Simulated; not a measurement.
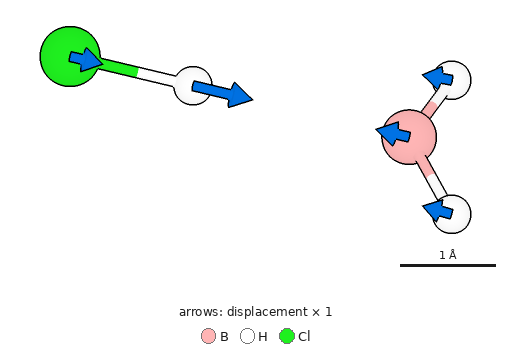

This is a relaxation of BH₃Cl (multiplicity 2). The starting structure is drawn; blue arrows show the displacements, at their true length. The two geometries are superimposed by the best rigid fit.

The picture is a ball-and-stick view, seen from a free direction.

The run was meant to prepare an end point of a later path (reaction) calculation, from a guessed geometry; whether the relaxed structure still is that end point isn't judged here.

These are results of UKS PBE-D4/cc-pVDZ, not measurements.

Input file:
```yaml
crystal:
  periodic: [false, false, false]
  atoms:
    - { symbol: B, position_ang: [0.0, 0.0, -0.363569] }
    - { symbol: H, position_ang: [0.0, 0.0, 2.017213] }
    - { symbol: H, position_ang: [1.118072, 0.0, -0.831558] }
    - { symbol: H, position_ang: [-1.118072, 0.0, -0.831558] }
    - { symbol: Cl, position_ang: [0.0, 0.0, 3.369472] }
magnetization:
  spin_polarized: true
  initial_magnetization: 1
basis:
  gaussian: { orbitals: cc-pVDZ }
hamiltonian:
  xc: pbe
  dispersion: d4
relax:
  f_tol: 0.03
  max_steps: 50
output:
  orbitals: {}
```

Launched with:
```bash
dft run input.yaml --threads 1 --pin off --max-ram 2048MiB --backend cpu --events-out ev --progress --plain --runs-dir out
```

### What happened in the run?

The largest move after the best rigid fit is that of H2, 0.67 Å. Largest moves by element: H 0.67 Å, B 0.38 Å, Cl 0.37 Å. Among the contacts that change: B1–H2 2.381 → 1.332 Å, H2–Cl5 1.352 → 1.650 Å. New bonds form, among them: B1–H2 (2.38 → 1.33 Å). Among the angles between lasting bonds that change: H3–B1–H4 134.6° → 129.7°. Over 8 geometry steps the energy falls by 0.336 eV. Largest force component: 0.64 eV/Å at the start, 0.005 eV/Å at the end. The run took 14 s on 1 thread of Arm Neoverse V1, on a shared host, peak memory 0.11 GiB.

Limits of the set-up: the start holds two separate molecules, 2.4 Å apart at their closest, whose relative position is a soft coordinate.
